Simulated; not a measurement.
# Binding across the interface in twisted 1T-MgBr2 bilayer, 21.79° (42 atoms), part 2 of 3

How much energy holds the two parts of twisted 1T-MgBr2 bilayer, 21.79° (42 atoms) together, how does it fall off with distance, and how much does it hang on the functional?

Kohn-Sham DFT, revPBE+D3(BJ), PAW (set soft_2), plane waves.

So far. Step 2 (Single point at the start): The r.m.s. force at the start is 0.11 eV/Å. Step 3 (Relaxation): The relaxation converged after 4 steps, 0.332 eV below its start, with a largest force component of 0.037 eV/Å.

### Step 4. Single point at the relaxed geometry

One more single point at the end of the walk gives the fuller output and checks the residual forces.

input.yaml

```yaml
crystal:
  lattice:
    - [10.1068, 0.0, 0.0]
    - [-5.0534, 8.75275, 0.0]
    - [0.0, 0.0, 21.12]
  atoms:
    - { symbol: Mg, position: [0.99916, 0.99826, 0.34861] }
    - { symbol: Br, position: [0.19164, 0.23612, 0.41851] }
    - { symbol: Br, position: [0.23805, 0.0461, 0.27605] }
    - { symbol: Mg, position: [0.14236, 0.42754, 0.34776] }
    - { symbol: Br, position: [0.3308, 0.6647, 0.41951] }
    - { symbol: Br, position: [0.38058, 0.47618, 0.27539] }
    [... 30 atom lines left out ...]
    - { symbol: Mg, position: [0.12864, 0.06771, 0.65178] }
    - { symbol: Br, position: [0.36631, 0.25692, 0.72442] }
    - { symbol: Br, position: [0.31731, 0.01936, 0.57974] }
    - { symbol: Mg, position: [0.27191, 0.78181, 0.6512] }
    - { symbol: Br, position: [0.51007, 0.97211, 0.72345] }
    - { symbol: Br, position: [0.46513, 0.73486, 0.58047] }
kpoints:
  mp_grid: { grid: [3, 3, 1] }
hamiltonian:
  xc: revpbe
  dispersion: d3bj
scf:
  occupations: { method: fixed }
output:
  forces: true
  populations: true
  dos:
    method: { smearing: { sigma: 0.15 } }
    de: 0.1
    projected:
      site_lists:
        Br: [Br]
        Mg: [Mg]
        layer_1: [0, 1, 2, 3, 4, 5, 6, 7, 8, 9, 10, 11, 12, 13, 14, 15, 16, 17, 18, 19, 20]
        layer_2: [21, 22, 23, 24, 25, 26, 27, 28, 29, 30, 31, 32, 33, 34, 35, 36, 37, 38, 39, 40, 41]
  eigenvalues: true
  write_density: true
  write_potential: true
  volumetric_format: npy
  elf: true
```

Launch:

```bash
$ dft run input.yaml --threads 4 --pin off --max-ram 15872MiB --backend cpu --events-out ev --progress --plain --runs-dir out
```

Numbers of over 12 decimals in the logs are rounded to 6 here.

Log:

```text
[...]
Crystal: 42 atoms, lattice volume = 1868.324 Å³
Basis set: ecut = 420 eV, 36491 PW (Γ), exchange–correlation on 144×144×288 points (8 copies of the dense FFT grid, shifted against one another)
Bands: 210, of which v1, the nominal top of the filled ones, is band 168 counted from 1 (167 counted from 0)
Symmetry: 1 space group operations
[...]
k-points: 5 of 9 (time reversal used)
[...]
SCF iter   1: F=—  HF=-105097.802189 eV  |F-HF|=—  |Δ(HF+E_count)|=         —  Δρ=1.36e-3  dr2=2.71e-2  ethr=1.77e-3  ⟨swp⟩=6.0  Hψ=4200  notcnv=0  defer=187
[...]
SCF iter   7: F=-105097.802065 eV  HF=-105097.802065 eV  |F-HF|=5.86e-9  |Δ(HF+E_count)|=   2.76e-8  Δρ=6.48e-7  dr2=7.98e-9  ethr=2.98e-11  ⟨swp⟩=30.2  Hψ=11948  notcnv=0
SCF 1 converged in 7 iterations: F = -105097.802065 eV  dr2 = 7.98e-9
[...]
WARN: The output density's exchange-correlation potential varies sharply where the density is thin. Do not read a vacuum level from v_tot or v_xc, or from such a field of the output density. On a cell that repeats whose density bears no net charge and no dipole along the vacuum's axis use v_es (v_loc + v_h of the components); [...]
SCF converged after 7 iterations
Free energy (F): -105097.802065 eV
[...]
Internal energy: -105097.802065 eV  (E = F + TS)
E sigma→0 (E₀):  -105097.802065 eV
Fermi energy:    -1.341977 eV
[...]
--- Forces (eV/Å), atoms counted from 1 ---
  atom   1  Mg    -0.00152856    -0.00225822     0.00825751
  atom   2  Br     0.00018870     0.00353079     0.00200818
  atom   3  Br    -0.00231509     0.00044296    -0.01368832
  atom   4  Mg    -0.00475341     0.00185809     0.00124577
  atom   5  Br    -0.00232939    -0.00354169    -0.00703275
  atom   6  Br     0.00037075     0.00113214    -0.01938356
  atom   7  Mg     0.00193918    -0.00032901     0.00848241
  atom   8  Br     0.00296921     0.00010920    -0.01923505
  atom   9  Br     0.00181913    -0.00158507    -0.01719117
  atom  10  Mg     0.00246603    -0.00095272    -0.00795114
  atom  11  Br     0.00251257    -0.00106025     0.00872321
  atom  12  Br    -0.00308804    -0.00457301    -0.01778246
  atom  13  Mg     0.00661078     0.00514785    -0.00042326
  atom  14  Br    -0.00360493     0.00365135    -0.03440421
[...]
atom  41  Br     0.00014363     0.00226944     0.01649758
  atom  42  Br    -0.00148626     0.00263810     0.01050886
  max |Σ_I F_I| component: 6.88e-7 eV/Å
--- Band table (eV; the first three rows and the last of 5) ---
[...]
--- Löwdin populations: 42 sites ---
  site symbol       q [e]
     0     Mg      8.5828
     1     Br      7.6170
     2     Br      7.6183
[...]
41     Br      7.6174
  spilling = 0.007584 (of n_electrons = 336.000000)
```

Elapsed: 2.3 min, on 4 threads of Arm Neoverse V1, shared host; peak memory 6.8 GiB.

The program notes that the exchange-correlation potential is rough where the density is thin.

The run gave:

| Quantity | Value |
| --- | --- |
| free energy | -105097.8021 eV |
| free energy per atom | -2502.3286 eV/atom |
| SCF cycles | 7 |
| r.m.s. force component | 0.00938 eV/Å |
| longest force | 0.03679 eV/Å |
| Fermi energy | -1.342 eV |
| gap (highest filled to lowest empty level) | 4.86 eV |
| potential in mid-vacuum, over the Fermi level | 7.266 eV |
| potential 4.5 Å over the upper face | 7.266 eV |
| potential 4.5 Å under the lower face | 7.266 eV |
| spilling of the projection | 0.007584 |

Löwdin charges by element (they lack the spilled electrons, 0.061 e an atom on average):

```tsv
element	coordination	atoms	mean charge (e)	spread	least	most
Br	all	28	-0.618	8.0e-4	-0.620	-0.617
Mg	all	14	1.42	3.0e-4	1.42	1.42
```

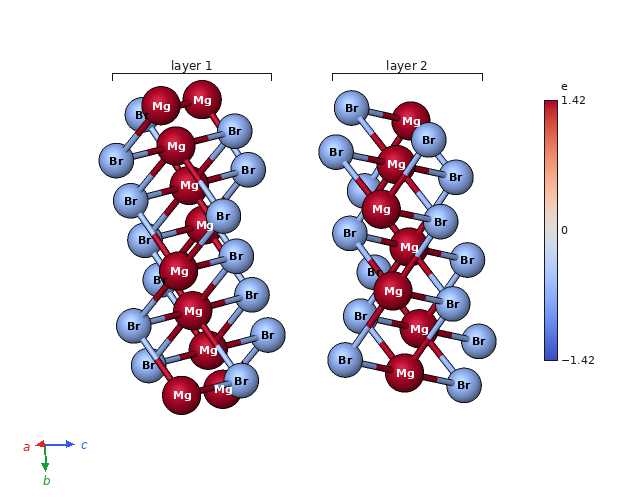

Atoms coloured by Löwdin charge. Some periodic images of atoms are drawn too.

By region:

```tsv
region	atoms	mean length of the force (eV/Å)
layer 1	21	0.014
layer 2	21	0.013
```

States in the cell by windows of 1 eV, zero at the Fermi level; the larger projections on atomic orbitals stand beside the total:

```tsv
from (eV)	to (eV)	total	Br p	layer 1	layer 2	Br s
-18	-14	0.0	0.0	0.0	0.0	0.0
-14	-13	32.4	0.2	16.2	16.2	29.6
-13	-12	23.6	0.1	11.8	11.8	23.3
-12	-4	0.0	0.0	0.0	0.0	0.0
-4	-3	13.4	10.6	6.7	6.7	0.3
-3	-2	37.4	33.3	18.4	18.4	0.8
-2	-1	44.9	43.6	22.0	22.0	0.1
-1	0	71.2	70.2	35.2	35.2	0.1
0	1	1.1	1.1	0.5	0.5	0.0
1	4	0.0	0.0	0.0	0.0	0.0
4	5	0.2	0.0	0.1	0.1	0.0
```

With fixed occupations the program's Fermi level is the highest filled level; weight inside the gap is the broadening of levels at its edges.

The stored curve holds about 224 of the 336 electrons; the rest, give or take the few that broadening carries across the Fermi level, lie in deeper levels below its range.

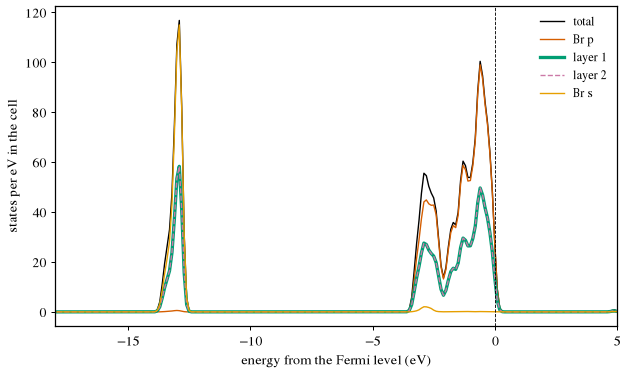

Total and projected density of states, with the broadening of the input.

The levels nearest the highest filled one (over half full), pooled over k-points and spins:

```tsv
level less the highest filled one (eV)	occupation
-0.0622	2
-0.0617	2
-0.0087	2
-0.0084	2
-7.0e-4	2
0	2
4.86	0
5.37	0
5.45	0
5.45	0
5.45	0
5.68	0
```

Planar average of the electrostatic potential energy along the normal, with the Fermi level as zero, after a running mean with a triangular window 4 Å wide at its base:

```tsv
height (Å)	potential energy (eV)
0.0	7.27
0.9	7.27
1.6	7.27
2.5	7.25
3.4	6.99
4.3	4.99
5.0	1.83
5.9	-2.11
6.7	-3.39
7.5	-3.70
8.4	-3.11
9.2	-0.63
10.1	2.85
10.9	3.15
11.7	0.04
12.6	-2.93
13.5	-3.65
14.2	-3.51
15.1	-2.51
16.0	1.11
16.7	4.43
17.6	6.83
18.5	7.24
19.4	7.26
20.1	7.27
21.0	7.27
```

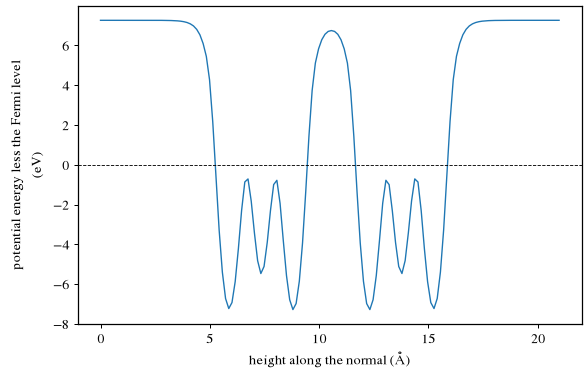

Planar average of the electrostatic potential energy; the dashed line is the Fermi level.

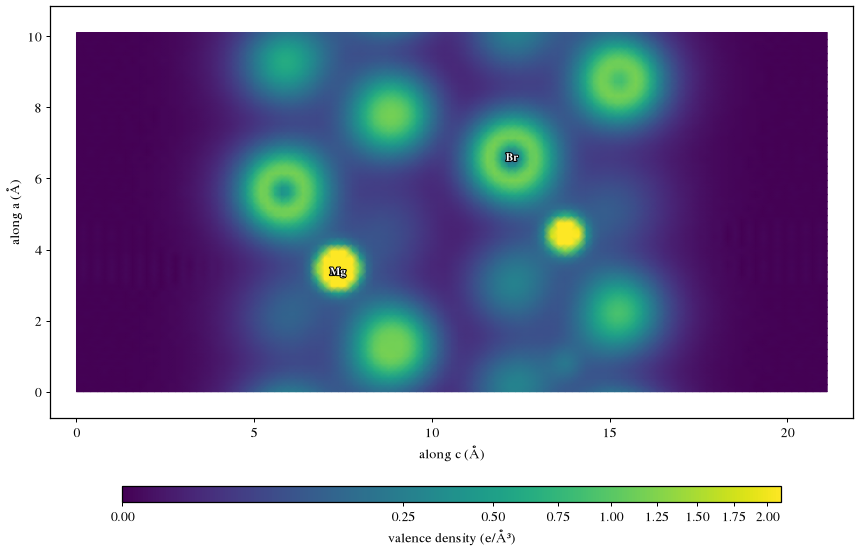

Valence density in the ca plane at fractional y = 0.019, with atoms of Mg and Br within 0.2 Å of it. It is the smooth field of the valence electrons, not physical close to the nuclei. The map starts off the cell's origin, so that atoms lie inside it. The colour scale is stretched toward low values.

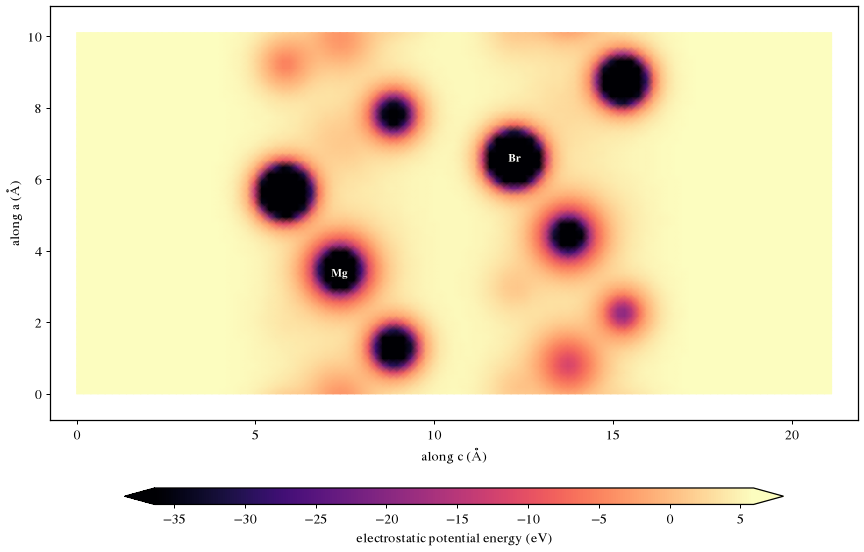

Electrostatic potential energy in the ca plane at fractional y = 0.019, with atoms of Mg and Br within 0.2 Å of it. With pseudopotentials it is smooth inside the atoms' cores, unlike the true potential. The map starts off the cell's origin, so that atoms lie inside it.

Between filled and empty levels lie 4.86 eV (on the run's k-points); a semilocal functional tends to put such gaps too low. Mean Löwdin charges: Br -0.62, Mg +1.42 e (they miss 0.76 % of the electrons, so they add up to more than the cell's charge). The potential stands 7.27 eV above the highest filled level over the upper face and 7.27 eV under the lower one, a reading of the ionisation potential at this level.

### Step 5. The lower part alone

The lower part (layer 1) is solved alone, atoms held, in the same cell.

input.yaml

```yaml
crystal:
  lattice:
    - [10.1068, 0.0, 0.0]
    - [-5.0534, 8.75275, 0.0]
    - [0.0, 0.0, 21.12]
  atoms:
    - { symbol: Mg, position: [0.99916, 0.99826, 0.34861] }
    - { symbol: Br, position: [0.19164, 0.23612, 0.41851] }
    - { symbol: Br, position: [0.23805, 0.0461, 0.27605] }
    - { symbol: Mg, position: [0.14236, 0.42754, 0.34776] }
    - { symbol: Br, position: [0.3308, 0.6647, 0.41951] }
    - { symbol: Br, position: [0.38058, 0.47618, 0.27539] }
    [... 9 atom lines left out ...]
    - { symbol: Mg, position: [0.71522, 0.14317, 0.34901] }
    - { symbol: Br, position: [0.90565, 0.3809, 0.42091] }
    - { symbol: Br, position: [0.95159, 0.18923, 0.27647] }
    - { symbol: Mg, position: [0.85846, 0.57188, 0.34858] }
    - { symbol: Br, position: [0.04817, 0.80943, 0.42141] }
    - { symbol: Br, position: [0.09491, 0.61916, 0.27628] }
kpoints:
  mp_grid: { grid: [3, 3, 1] }
hamiltonian:
  xc: revpbe
  dispersion: d3bj
scf:
  occupations: { method: fermi_dirac, width: 0.05 }
output:
  forces: true
  eigenvalues: true
  write_density: true
  write_potential: true
  volumetric_format: npy
```

Log:

```text
[...]
Crystal: 21 atoms, lattice volume = 1868.324 Å³
Basis set: ecut = 420 eV, 36491 PW (Γ), exchange–correlation on 144×144×288 points (8 copies of the dense FFT grid, shifted against one another)
Bands: 105, of which v1, the nominal top of the filled ones, is band 84 counted from 1 (83 counted from 0)
Symmetry: 1 space group operations
[...]
k-points: 5 of 9 (time reversal used)
[...]
SCF iter   1: F=—  HF=-52548.205068 eV  |F-HF|=—  |Δ(HF+E_count)|=         —  Δρ=9.54e-4  dr2=2.51e-2  ethr=1.77e-3  ⟨swp⟩=12.4  Hψ=2993  notcnv=0  defer=8
[...]
SCF iter   7: F=-52548.224938 eV  HF=-52548.224938 eV  |F-HF|=2.16e-8  |Δ(HF+E_count)|=   9.95e-8  Δρ=8.92e-7  dr2=5.35e-8  ethr=5.95e-11  ⟨swp⟩=27.0  Hψ=5019  notcnv=0
SCF 1 converged in 7 iterations: F = -52548.224938 eV  dr2 = 5.35e-8
[...]
SCF converged after 7 iterations
Free energy (F): -52548.224938 eV
[...]
Internal energy: -52548.224938 eV  (E = F + TS)
E sigma→0 (E₀):  -52548.224938 eV
Fermi energy:    -1.769341 eV
[...]
--- Forces (eV/Å), atoms counted from 1 ---
  atom   1  Mg    -0.00508515    -0.00391908    -0.02152646
  atom   2  Br    -0.03922200     0.05308168     0.13380338
  atom   3  Br    -0.00559137     0.00346200    -0.02428469
  atom   4  Mg    -0.00349325    -0.00339719    -0.02636088
  atom   5  Br     0.05377723     0.03380553     0.07910452
  atom   6  Br     0.00180304     0.00143343    -0.03108883
  atom   7  Mg     0.00389811     0.00301855    -0.02045489
  atom   8  Br    -0.04778966    -0.02833327     0.04114171
  atom   9  Br     0.00273311     0.00031809    -0.03041325
  atom  10  Mg     0.00514118     0.00078664    -0.03320903
  atom  11  Br     0.02372107    -0.05882359     0.14756086
  atom  12  Br    -0.00333038    -0.00673286    -0.03016885
  atom  13  Mg     0.00176170     0.00765719    -0.02847400
  atom  14  Br     0.02372583     0.00158642    -0.01284941
[...]
atom  20  Br    -0.01217471    -0.00284168    -0.02003532
  atom  21  Br     0.00442041     0.00012027    -0.02116455
  max |Σ_I F_I| component: 7.29e-5 eV/Å
--- Band table (eV; the first three rows and the last of 5) ---
[...]
```

Wall time 47 s (4 threads); peak memory 3.8 GiB.

### Step 6. The upper part alone

The upper part (layer 2) is solved alone in the same way (parts and shifted cells take a small Fermi–Dirac smearing, in case cut bonds close the gap).

input.yaml, the sections that differ from step 5:

```yaml
crystal:
  lattice:
    - [10.1068, 0.0, 0.0]
    - [-5.0534, 8.75275, 0.0]
    - [0.0, 0.0, 21.12]
  atoms:
    - { symbol: Mg, position: [0.55676, 0.20873, 0.65191] }
    - { symbol: Br, position: [0.7961, 0.40076, 0.72366] }
    - { symbol: Br, position: [0.74739, 0.16263, 0.5787] }
    - { symbol: Mg, position: [0.41532, 0.49687, 0.65331] }
    - { symbol: Br, position: [0.65481, 0.68783, 0.72406] }
    - { symbol: Br, position: [0.60409, 0.44618, 0.58168] }
    [... 9 atom lines left out ...]
    - { symbol: Mg, position: [0.12864, 0.06771, 0.65178] }
    - { symbol: Br, position: [0.36631, 0.25692, 0.72442] }
    - { symbol: Br, position: [0.31731, 0.01936, 0.57974] }
    - { symbol: Mg, position: [0.27191, 0.78181, 0.6512] }
    - { symbol: Br, position: [0.51007, 0.97211, 0.72345] }
    - { symbol: Br, position: [0.46513, 0.73486, 0.58047] }
# kpoints, hamiltonian, scf, output: as in step 5
```

Log:

```text
[...]
Crystal: 21 atoms, lattice volume = 1868.324 Å³
Basis set: ecut = 420 eV, 36491 PW (Γ), exchange–correlation on 144×144×288 points (8 copies of the dense FFT grid, shifted against one another)
Bands: 105, of which v1, the nominal top of the filled ones, is band 84 counted from 1 (83 counted from 0)
Symmetry: 1 space group operations
[...]
k-points: 5 of 9 (time reversal used)
[...]
SCF iter   1: F=—  HF=-52548.213295 eV  |F-HF|=—  |Δ(HF+E_count)|=         —  Δρ=9.20e-4  dr2=2.01e-2  ethr=1.77e-3  ⟨swp⟩=13.6  Hψ=3076  notcnv=0  defer=7
[...]
SCF iter   7: F=—  HF=-52548.224910 eV  |F-HF|=—  |Δ(HF+E_count)|=   4.12e-8  Δρ=1.57e-6  dr2=1.75e-7  ethr=8.24e-10  ⟨swp⟩=2.0  Hψ=666  notcnv=0  defer=69
SCF iter   8: F=-52548.224910 eV  HF=-52548.224910 eV  |F-HF|=2.47e-9  |Δ(HF+E_count)|=   3.84e-8  Δρ=3.29e-7  dr2=1.98e-9  ethr=5.95e-11  ⟨swp⟩=26.8  Hψ=4898  notcnv=0
SCF 1 converged in 8 iterations: F = -52548.224910 eV  dr2 = 1.98e-9
[...]
SCF converged after 8 iterations
Free energy (F): -52548.224910 eV
[...]
Internal energy: -52548.224910 eV  (E = F + TS)
E sigma→0 (E₀):  -52548.224910 eV
Fermi energy:    -1.769371 eV
[...]
Σ components = -52548.224910   (vs F -52548.224910, Δ=0.00e0)
--- Forces (eV/Å), atoms counted from 1 ---
  atom   1  Mg     0.00567140    -0.00344987     0.02757720
  atom   2  Br    -0.00195047     0.00145251     0.02453109
  atom   3  Br     0.00904529     0.01215085     0.02629767
  atom   4  Mg     0.00150176     0.00130979     0.02927409
[...]
atom  21  Br    -0.05922118    -0.03396105    -0.07663351
  max |Σ_I F_I| component: 1.90e-6 eV/Å
--- Band table (eV; the first three rows and the last of 5) ---
[...]
```

Run time: 50 s. Hardware: 4 threads; peak memory 3.8 GiB; 3.3 min of CPU time.

The whole (-105097.802 eV) less the lower (-52548.225 eV) and the upper part (-52548.225 eV) leaves -1.352 eV.

### Step 7. Upper part moved by +0.3 Å

Moving the upper part rigidly maps the well in which it sits.

input.yaml

```yaml
crystal:
  lattice:
    - [10.1068, 0.0, 0.0]
    - [-5.0534, 8.75275, 0.0]
    - [0.0, 0.0, 21.12]
  atoms:
    - { symbol: Mg, position: [0.99916, 0.99826, 0.34861] }
    - { symbol: Br, position: [0.19164, 0.23612, 0.41851] }
    - { symbol: Br, position: [0.23805, 0.0461, 0.27605] }
    - { symbol: Mg, position: [0.14236, 0.42754, 0.34776] }
    - { symbol: Br, position: [0.3308, 0.6647, 0.41951] }
    - { symbol: Br, position: [0.38058, 0.47618, 0.27539] }
    [... 30 atom lines left out ...]
    - { symbol: Mg, position: [0.12864, 0.06771, 0.66598] }
    - { symbol: Br, position: [0.36631, 0.25692, 0.73862] }
    - { symbol: Br, position: [0.31731, 0.01936, 0.59394] }
    - { symbol: Mg, position: [0.27191, 0.78181, 0.6654] }
    - { symbol: Br, position: [0.51007, 0.97211, 0.73765] }
    - { symbol: Br, position: [0.46513, 0.73486, 0.59467] }
kpoints:
  mp_grid: { grid: [3, 3, 1] }
hamiltonian:
  xc: revpbe
  dispersion: d3bj
scf:
  occupations: { method: fermi_dirac, width: 0.05 }
output:
  forces: true
  eigenvalues: true
```

Log:

```text
[...]
Crystal: 42 atoms, lattice volume = 1868.324 Å³
Basis set: ecut = 420 eV, 36491 PW (Γ), exchange–correlation on 144×144×288 points (8 copies of the dense FFT grid, shifted against one another)
Bands: 210, of which v1, the nominal top of the filled ones, is band 168 counted from 1 (167 counted from 0)
Symmetry: 1 space group operations
[...]
k-points: 5 of 9 (time reversal used)
[...]
SCF iter   1: F=—  HF=-105097.736201 eV  |F-HF|=—  |Δ(HF+E_count)|=         —  Δρ=1.40e-3  dr2=4.30e-2  ethr=1.77e-3  ⟨swp⟩=10.4  Hψ=5921  notcnv=0  defer=56
[...]
SCF iter   3: F=—  HF=-105097.751637 eV  |F-HF|=—  |Δ(HF+E_count)|=   6.32e-4  Δρ=3.18e-4  dr2=1.50e-3  ethr=2.11e-6  ⟨swp⟩=2.0  Hψ=1294  notcnv=0  defer=35
automatic band count: iteration 3 solves 194 bands in place of 210: the levels show a gap, and the empty bands left out lie too high to hold charge; the band table lists the bands solved (type scf.n_extra_bands for more)
SCF iter   4: F=—  HF=-105097.752498 eV  |F-HF|=—  |Δ(HF+E_count)|=   8.61e-4  Δρ=1.60e-4  dr2=3.21e-4  ethr=4.47e-7  ⟨swp⟩=2.0  Hψ=1263  notcnv=0  defer=35
[...]
SCF iter   8: F=-105097.752712 eV  HF=-105097.752712 eV  |F-HF|=5.46e-9  |Δ(HF+E_count)|=   2.74e-8  Δρ=4.37e-7  dr2=5.05e-9  ethr=2.98e-11  ⟨swp⟩=15.8  Hψ=4640  notcnv=0
SCF 1 converged in 8 iterations: F = -105097.752712 eV  dr2 = 5.05e-9
[...]
SCF converged after 8 iterations
Free energy (F): -105097.752712 eV
[...]
Internal energy: -105097.752712 eV  (E = F + TS)
E sigma→0 (E₀):  -105097.752712 eV
Fermi energy:    1.137710 eV
[...]
Σ components = -105097.752712   (vs F -105097.752712, Δ=0.00e0)
--- Forces (eV/Å), atoms counted from 1 ---
  atom   1  Mg    -0.00368054    -0.00332099     0.00623697
  atom   2  Br    -0.02433561     0.03382042     0.13118084
  atom   3  Br    -0.00421991     0.00215185    -0.01546260
  atom   4  Mg    -0.00423473    -0.00107643     0.00003028
[...]
atom  42  Br    -0.03662826    -0.01927225    -0.09175665
  max |Σ_I F_I| component: 1.40e-6 eV/Å
--- Band table (eV; the first three rows and the last of 5) ---
[...]
```

Wall time 82 s (4 threads); peak memory 6.3 GiB; 5.4 min of CPU time.

Upper part moved by +0.3 Å: the energy stands 0.0494 eV above that of the reference.

### Step 8. Upper part moved by -0.3 Å

Another point of the curve.

Input and log are left out; they have the form of those shown for this kind of step.

The job ended after 81 s (4 threads of Arm Neoverse V1, shared host; peak memory 6.3 GiB; 5.3 min of CPU time).

Upper part moved by -0.3 Å: the energy stands 0.261 eV above that of the reference.

### Step 9. Upper part moved by +0.8 Å

Another point of the curve.

Input and log are left out; they have the form of those shown for this kind of step.

Run time: 86 s. Hardware: 4 threads of Arm Neoverse V1, shared host; peak memory 6.3 GiB.

Upper part moved by +0.8 Å: the energy stands 0.330 eV above that of the reference.

(Part 2 of 3 ends here.)

[Logs are printed without paths, hosts, clocks, repeated set-up lines and the standing remarks that a program may print on its own settings, such as how far it seeks lower states.]

[Hosts, paths, dates, database ids (printed as entryN), source tags and the programs' standing remarks are cut or masked in the printed files.]
